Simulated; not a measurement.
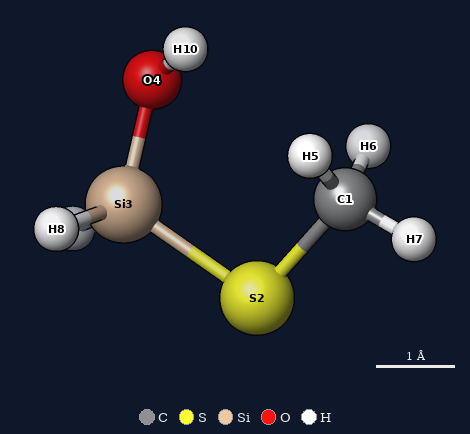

**Figure 1.** The input geometry (ball-and-stick view, seen at a tilt; atoms are numbered from 1 in the order of the input). Bond lengths as drawn: C–H 1.09 Å, C–S 1.82 Å, H–O 0.96 Å, H–Si 1.48 to 1.49 Å, O–Si 1.66 Å and S–Si 2.13 Å.

## CH$_{6}$OSSi: single-point calculation

The run: single-point calculation of CH$_{6}$OSSi, SMILES CS[SiH2]O. Method and program: RKS r2SCAN0-D4/def2-SVP.

Figures and captions count atoms from 1; the log counts them from 0 in places.

The input:
```yaml
crystal:
  periodic: [false, false, false]
  atoms:
    - { symbol: C, position_ang: [-1.331577, 0.240575, -1.01453] }
    - { symbol: S, position_ang: [-0.810154, -1.18684, -0.007639] }
    - { symbol: Si, position_ang: [0.745253, -0.259954, 1.110668] }
    - { symbol: O, position_ang: [0.61189, 1.391824, 1.127921] }
    - { symbol: H, position_ang: [-0.473093, 0.707139, -1.506509] }
    - { symbol: H, position_ang: [-1.855295, 0.981523, -0.402549] }
    - { symbol: H, position_ang: [-2.016408, -0.137418, -1.778272] }
    - { symbol: H, position_ang: [1.993107, -0.732699, 0.458661] }
    - { symbol: H, position_ang: [0.687925, -0.645113, 2.538364] }
    - { symbol: H, position_ang: [0.640879, 1.835937, 0.27983] }
basis:
  gaussian: { orbitals: def2-SVP }
hamiltonian:
  xc: { name: r2SCAN0 }
  dispersion: d4
output:
  forces: true
```

Command:
```bash
dft run input.yaml --threads 1 --pin off --max-ram 2560MiB --backend cpu --events-out ev --progress --plain --runs-dir out
```

What the program printed:
```
Engine: dft, aarch64-unknown-linux-gnu
Functional definition: r2SCAN0
  parameter a = 0.25
  parameter k0 = 0.174
  parameter k1 = 0.065
  parameter a1 = 4.9479
  exchange = (1 - a)*r2scan_x(k0 = k0, k1 = k1, a1 = a1) + a*exact_x
  correlation = r2scan_c
910 factors; integrals over basis functions are off by at most 1.1e-3 eV
mean field evaluation 1: about -21879.3837 eV, gradient 5.0e1 eV
mean field evaluation 2: about -21875.0408 eV, gradient 6.8e1 eV
mean field evaluation 4: about -21884.2079 eV, gradient 2.2e0 eV
mean field evaluation 8: about -21884.3376 eV, gradient 1.3e-1 eV
mean field evaluation 16: about -21884.3377 eV, gradient 2.3e-5 eV
mean field -21884.33769196 eV, -804.2345764428 hartree, gradient 2.3e-5 eV, S^2 0.000000; 0 other end points of the search recorded, 0 dependent functions left out
the calculation of the forces begins
reference -21884.33769934 eV, -804.2345767139 hartree; 25, 25 occupied and 69, 69 virtual orbitals, 910 factors
Total energy: -21884.39909455 eV, -804.2368329463 hartree
Atom 0 at    -1.331577     0.240575    -1.014530 Å, force     0.030652     0.011950     0.130896 eV/Å
Atom 1 at    -0.810154    -1.186840    -0.007639 Å, force    -0.506117    -0.071476    -0.075275 eV/Å
Atom 2 at     0.745253    -0.259954     1.110668 Å, force     0.202151    -0.003841     0.222516 eV/Å
Atom 3 at     0.611890     1.391824     1.127921 Å, force    -0.039211    -0.040517    -0.242731 eV/Å
Atom 4 at    -0.473093     0.707139    -1.506509 Å, force    -0.048073     0.025619    -0.161922 eV/Å
Atom 5 at    -1.855295     0.981523    -0.402549 Å, force     0.017522    -0.012380    -0.016461 eV/Å
Atom 6 at    -2.016408    -0.137418    -1.778272 Å, force     0.043332    -0.014614    -0.012072 eV/Å
Atom 7 at     1.993107    -0.732699     0.458661 Å, force     0.223741     0.191099     0.152867 eV/Å
Atom 8 at     0.687925    -0.645113     2.538364 Å, force     0.032251    -0.143674    -0.073283 eV/Å
Atom 9 at     0.640879     1.835937     0.279830 Å, force     0.043752     0.057835     0.075467 eV/Å
Dipole moment:     0.032482     0.327120    -0.362170 e Å
```

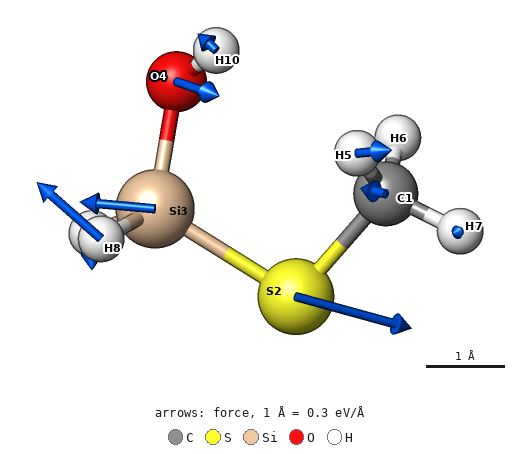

**Figure 2.** Forces on the atoms as blue arrows (ball-and-stick view, seen at a tilt; atoms are numbered from 1 in the order of the input); the smallest are left out. The largest act on S2 (0.52 eV/Å); H8 (0.33 eV/Å); Si3 (0.30 eV/Å); O4 (0.25 eV/Å), among others. The geometry is not a stationary point of this energy.

Summary:

```csv
quantity,value
outcome,converged
total energy,−21884.3991 eV
mean-field energy,−21884.3377 eV
largest force (length of the vector),0.517 eV/Å
hardware,"1 thread of Arm Neoverse V1, 24 GiB of memory available, shared host"
wall time,6.4 s
peak memory,0.19 GiB
```
